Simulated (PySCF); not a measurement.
**Ce(C4H4)2: forces at shaken geometries**

Aim: move all atoms of relaxed Ce(C4H4)2 at random and read energies and forces. It is a constructed species; whether it can be made isn't addressed.

Program: PySCF 2.14.0. Level of theory: r2SCAN, Ce lcecp-2-SVP with ECP46, C def2-SVP, H def2-SVP; scalar-relativistic core potentials, no spin–orbit coupling. These are calculated values, not measurements.

3 further runs of the same task are left out: 2 for a known fault of the program, 1 set aside as unsound or not needed. Runs told in other sessions of the task aren't counted.

## (1) Where the work starts

17 atoms, charge 0, spin multiplicity 1.

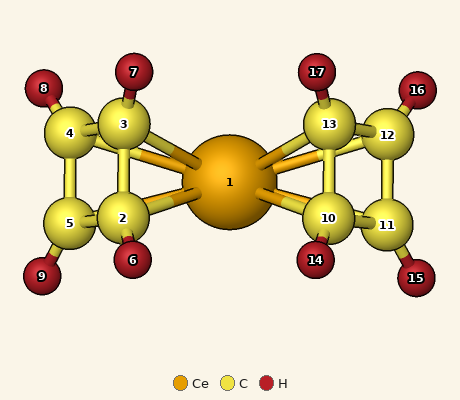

The geometry (cerium amber, carbon yellow, hydrogen red); atoms are numbered from 1 in the order of the file.

Coordinates:

```
Ce   -0.7415   -0.7614    0.0227
C     1.0249   -0.1206    1.5651
C    -0.0169    0.9234    1.6192
C    -0.7955    0.0595    2.5154
C     0.2058   -0.9448    2.4633
H     2.0926   -0.0851    1.3439
H     0.0099    2.0015    1.4533
H    -1.7755    0.1382    2.9980
H     0.3065   -1.9475    2.8922
C     0.8905   -0.0787   -1.6439
C     0.0042   -0.8860   -2.4917
C    -1.0019    0.1132   -2.4396
C    -0.1562    0.9611   -1.5899
H     1.9730   -0.0410   -1.5137
H     0.0753   -1.8766   -2.9529
H    -2.0178    0.1976   -2.8405
H    -0.1192    2.0350   -1.4010
```

Formal oxidation states: Ce +4. The 4f shell is empty and lies in the core potential. An earlier session relaxed this geometry at r2SCAN, Ce lcecp-2-SVP with ECP46, C def2-SVP, H def2-SVP (singlet, point group C2v).

Its energy there is -347.684959 Eh.

## (2) Atoms moved at random, σ = 0.03 Å

run.py (the lines that set the calculation) reads:

```python
mol = gto.M(atom='''
Ce    -0.74178    -0.84100    -0.02793
C      1.03346    -0.16149     1.59507
C     -0.01173     0.90169     1.60454
C     -0.79807     0.09364     2.49094
C      0.20595    -0.96900     2.50658
H      2.10556    -0.08610     1.33757
H     -0.03175     1.98243     1.48384
H     -1.79637     0.18735     2.99361
H      0.33097    -1.89052     2.84652
C      0.87720    -0.07710    -1.65636
C      0.00851    -0.87605    -2.46834
C     -1.02037     0.12688    -2.47361
C     -0.16550     0.96281    -1.57252
H      1.94860     0.04114    -1.49899
H      0.10189    -1.91163    -2.92270
H     -2.00681     0.20848    -2.83866
H     -0.08139     1.99624    -1.39957''',
    basis={'Ce': 'lcecp-2-SVP', 'C': 'def2-SVP', 'H': 'def2-SVP'},
    ecp={'Ce': 'lcecp-2-SVP'},
    charge=0, spin=0)
mf = dft.RKS(mol, xc='R2SCAN')
mf.grids.atom_grid = (50, 194)  # f atoms: unpruned, at least (60, 302)
mf = mf.density_fit()  # fitting sets: Ce AutoAux, C def2-universal-JKFIT, H def2-universal-JKFIT
mf.conv_tol = 1e-08; mf.max_cycle = 55
mf.kernel(dm0)  # dm0: the density of the relaxed state
```

The run is started by

```
> OMP_NUM_THREADS=4 python run.py
```

The log of the run:

```text
init E= -347.670521061199
cycle= 1 E= -347.660921559081  delta_E= 0.0096  |g|= 0.0916  |ddm|= 0.634
cycle= 2 E= -347.652411499406  delta_E= 0.00851  |g|= 0.193  |ddm|= 0.472
cycle= 3 E= -347.663477630592  delta_E= -0.0111  |g|= 0.027  |ddm|= 0.333
cycle= 4 E= -347.663552435786  delta_E= -7.48e-05  |g|= 0.0207  |ddm|= 0.0739
cycle= 5 E= -347.663687307064  delta_E= -0.000135  |g|= 0.00484  |ddm|= 0.0366
cycle= 6 E= -347.663694139707  delta_E= -6.83e-06  |g|= 0.0017  |ddm|= 0.00884
cycle= 7 E= -347.663694784056  delta_E= -6.44e-07  |g|= 0.00102  |ddm|= 0.00377
cycle= 8 E= -347.663695117668  delta_E= -3.34e-07  |g|= 0.000196  |ddm|= 0.00167
cycle= 9 E= -347.663695126951  delta_E= -9.28e-09  |g|= 8.2e-05  |ddm|= 0.000572
Extra cycle  E= -347.663695118099  delta_E= 8.85e-09  |g|= 0.000191  |ddm|= 0.000519
converged SCF energy = -347.663695118099
```

It took 22 s on 4 threads of Arm Neoverse V1, shared host.

Read off: E = -347.663695 Eh (+0.579 eV from the relaxed state), frontier levels not given, since the 4f levels lie in the core, Mulliken charge on Ce1 +0.87 e, largest force component 5.528 eV/Å. The large-core potential holds the 4f shell empty.

```csv
atom,Fx,Fy,Fz (eV/Å)
Ce1,0.527,1.026,1.189
C2,-0.191,0.652,-0.663
C3,0.373,-0.218,-0.372
C4,-0.487,-2.006,1.074
C5,-1.182,5.528,-2.474
H6,-0.397,-0.211,0.217
H7,0.242,0.110,-0.282
H8,0.706,0.036,-0.429
H9,0.351,-4.527,2.018
C10,0.378,0.885,0.713
C11,-0.620,-1.416,-1.635
C12,2.303,-0.175,1.447
C13,-0.525,-2.081,-0.863
H14,0.090,-0.314,-0.063
H15,-0.120,1.083,0.395
H16,-1.433,0.040,-0.605
H17,-0.015,1.587,0.333
```

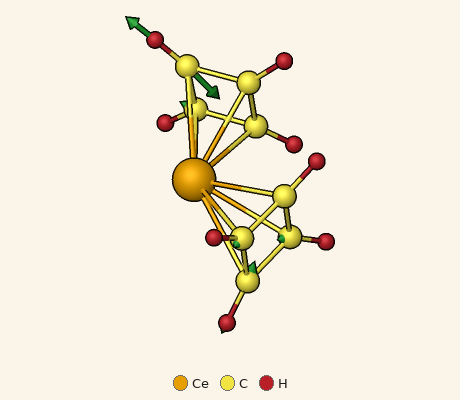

Forces as arrows, the longest for the largest force.

## (3) Atoms moved at random, σ = 0.03 Å

run.py (the lines that set the calculation) reads:

```python
mol = gto.M(atom='''
Ce    -0.72657    -0.75597    -0.01157
C      1.00580    -0.13561     1.52070
C     -0.00100     0.89264     1.64272
C     -0.82314     0.03329     2.55236
C      0.18175    -0.92042     2.42134
H      2.06176    -0.05934     1.33484
H      0.01812     2.01719     1.47663
H     -1.75650     0.16466     2.98650
H      0.25834    -1.94021     2.88245
C      0.91370    -0.08258    -1.67966
C      0.01810    -0.84400    -2.47443
C     -0.99780     0.14974    -2.48561
C     -0.13213     0.96378    -1.56280
H      2.00060    -0.02840    -1.46602
H      0.08042    -1.93680    -2.95804
H     -1.99491     0.18383    -2.81350
H     -0.14817     1.98596    -1.36591''',
    basis={'Ce': 'lcecp-2-SVP', 'C': 'def2-SVP', 'H': 'def2-SVP'},
    ecp={'Ce': 'lcecp-2-SVP'},
    charge=0, spin=0)
mf = dft.RKS(mol, xc='R2SCAN')
mf.grids.atom_grid = (50, 194)  # f atoms: unpruned, at least (60, 302)
mf = mf.density_fit()  # fitting sets: Ce AutoAux, C def2-universal-JKFIT, H def2-universal-JKFIT
mf.conv_tol = 1e-08; mf.max_cycle = 55
mf.kernel(dm0)  # dm0: the density of the relaxed state
```

The run is started by

```
> OMP_NUM_THREADS=4 python run.py
```

The log of the run:

```text
init E= -347.66967986413
cycle= 1 E= -347.656807862168  delta_E= 0.0129  |g|= 0.127  |ddm|= 0.86
cycle= 2 E= -347.642354913374  delta_E= 0.0145  |g|= 0.257  |ddm|= 0.663
cycle= 3 E= -347.66142696826  delta_E= -0.0191  |g|= 0.0468  |ddm|= 0.467
cycle= 4 E= -347.661899765209  delta_E= -0.000473  |g|= 0.0225  |ddm|= 0.111
cycle= 5 E= -347.662045226835  delta_E= -0.000145  |g|= 0.00659  |ddm|= 0.042
cycle= 6 E= -347.662058294256  delta_E= -1.31e-05  |g|= 0.0014  |ddm|= 0.0136
cycle= 7 E= -347.662058746595  delta_E= -4.52e-07  |g|= 0.000668  |ddm|= 0.00361
cycle= 8 E= -347.662058849916  delta_E= -1.03e-07  |g|= 0.00027  |ddm|= 0.00126
cycle= 9 E= -347.662058866593  delta_E= -1.67e-08  |g|= 0.000152  |ddm|= 0.000625
cycle= 10 E= -347.662058874351  delta_E= -7.76e-09  |g|= 2.65e-05  |ddm|= 0.000281
Extra cycle  E= -347.662058873156  delta_E= 1.2e-09  |g|= 6.49e-05  |ddm|= 0.000152
converged SCF energy = -347.662058873156
```

It took 23 s on 4 threads of Arm Neoverse V1, shared host.

Result: E = -347.662059 Eh (+0.623 eV from the relaxed state), frontier levels not given, since the 4f levels lie in the core, Mulliken charge on Ce1 +0.87 e, largest force component 3.370 eV/Å. The large-core potential holds the 4f shell empty.

```csv
atom,Fx,Fy,Fz (eV/Å)
Ce1,-0.576,-0.050,0.168
C2,0.124,-0.014,0.340
C3,-1.475,2.458,-0.354
C4,2.620,1.281,-2.194
C5,0.281,-2.949,1.420
H6,0.577,-0.105,-0.045
H7,0.040,-1.333,0.169
H8,-1.972,0.013,1.103
H9,0.126,0.548,-0.453
C10,1.025,1.306,1.239
C11,-0.500,-3.370,-2.486
C12,2.408,-0.142,1.728
C13,-0.616,-1.913,-1.102
H14,-0.617,-0.242,-0.309
H15,-0.092,2.309,1.006
H16,-1.635,0.133,-0.631
H17,0.284,2.071,0.401
```

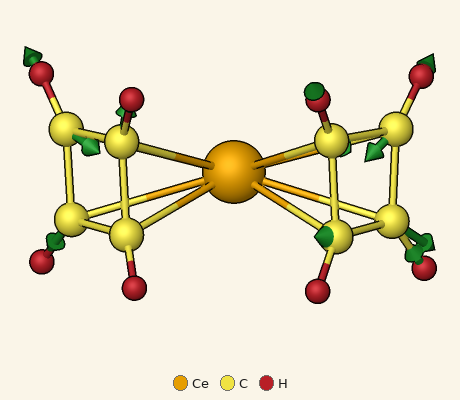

Forces as arrows, the longest for the largest force.

## (4) Atoms moved at random, σ = 0.03 Å

run.py (the lines that set the calculation) reads:

```python
mol = gto.M(atom='''
Ce    -0.69832    -0.76469     0.08532
C      0.99476    -0.15197     1.50028
C      0.03428     0.91256     1.61174
C     -0.77130     0.05176     2.52996
C      0.23899    -0.95638     2.46501
H      2.11976    -0.13837     1.35890
H      0.05788     2.06829     1.47592
H     -1.85664     0.09692     2.98562
H      0.25580    -1.88671     2.92974
C      0.91576    -0.10937    -1.70235
C      0.00967    -0.91442    -2.47692
C     -1.00479     0.15546    -2.46587
C     -0.14043     0.96668    -1.66018
H      1.90877    -0.06040    -1.52629
H      0.05925    -1.89397    -2.95089
H     -2.00601     0.22394    -2.79502
H     -0.15905     2.08841    -1.36496''',
    basis={'Ce': 'lcecp-2-SVP', 'C': 'def2-SVP', 'H': 'def2-SVP'},
    ecp={'Ce': 'lcecp-2-SVP'},
    charge=0, spin=0)
mf = dft.RKS(mol, xc='R2SCAN')
mf.grids.atom_grid = (50, 194)  # f atoms: unpruned, at least (60, 302)
mf = mf.density_fit()  # fitting sets: Ce AutoAux, C def2-universal-JKFIT, H def2-universal-JKFIT
mf.conv_tol = 1e-08; mf.max_cycle = 55
mf.kernel(dm0)  # dm0: the density of the relaxed state
```

The run is started by

```
> OMP_NUM_THREADS=4 python run.py
```

The log of the run:

```text
init E= -347.628823293515
cycle= 1 E= -347.638759451447  delta_E= -0.00994  |g|= 0.197  |ddm|= 0.881
cycle= 2 E= -347.566072578232  delta_E= 0.0727  |g|= 0.525  |ddm|= 1.34
cycle= 3 E= -347.650399420683  delta_E= -0.0843  |g|= 0.0604  |ddm|= 0.94
cycle= 4 E= -347.651225826743  delta_E= -0.000826  |g|= 0.0287  |ddm|= 0.157
cycle= 5 E= -347.651465128488  delta_E= -0.000239  |g|= 0.00836  |ddm|= 0.0571
cycle= 6 E= -347.651482996362  delta_E= -1.79e-05  |g|= 0.00307  |ddm|= 0.0168
cycle= 7 E= -347.651484799382  delta_E= -1.8e-06  |g|= 0.00162  |ddm|= 0.00716
cycle= 8 E= -347.651485570034  delta_E= -7.71e-07  |g|= 0.000587  |ddm|= 0.0033
cycle= 9 E= -347.651485688637  delta_E= -1.19e-07  |g|= 0.000157  |ddm|= 0.00114
cycle= 10 E= -347.651485695063  delta_E= -6.43e-09  |g|= 5.86e-05  |ddm|= 0.000365
Extra cycle  E= -347.651485690895  delta_E= 4.17e-09  |g|= 0.000134  |ddm|= 0.000349
converged SCF energy = -347.651485690895
```

It took 25 s on 4 threads of Arm Neoverse V1, shared host.

Read off: E = -347.651486 Eh (+0.911 eV from the relaxed state), frontier levels not given, since the 4f levels lie in the core, Mulliken charge on Ce1 +0.87 e, largest force component 3.915 eV/Å. The large-core potential holds the 4f shell empty.

```csv
atom,Fx,Fy,Fz (eV/Å)
Ce1,-1.011,-0.316,-2.695
C2,3.737,-0.538,0.959
C3,-1.693,2.758,0.461
C4,-0.812,0.449,0.499
C5,-1.349,2.196,-0.450
H6,-1.238,0.137,-0.006
H7,0.092,-2.154,0.107
H8,2.076,-0.003,-0.758
H9,0.421,-2.157,0.713
C10,-3.915,1.333,0.447
C11,-1.688,0.615,-0.397
C12,1.940,-2.023,0.578
C13,0.934,1.620,1.309
H14,3.635,0.018,0.473
H15,0.055,-0.166,-0.081
H16,-1.388,0.146,-0.573
H17,0.205,-1.915,-0.587
```

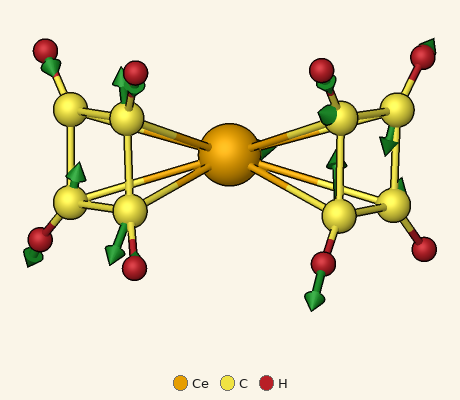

Forces as arrows, the longest for the largest force.

## (5) The displacements side by side

| σ (Å) | energy rise (eV) | harmonic estimate −½ F·u (eV) | largest force component (eV/Å) |
| --- | --- | --- | --- |
| 0.03 | 0.579 | 0.602 | 5.53 |
| 0.03 | 0.623 | 0.611 | 3.37 |
| 0.03 | 0.911 | 0.910 | 3.92 |

Every displacement raises the energy. For a harmonic well the rise equals −½ F·u; the two differ by at most 4 % here (a move with σ = 0.03 Å), from anharmonicity, the grid and the small forces left at the relaxed point. These are double-zeta-type bases without diffuse functions. Spin–orbit coupling is left out. The core potential fixes the 4f count, so no charge can pass from the ligands into that shell.
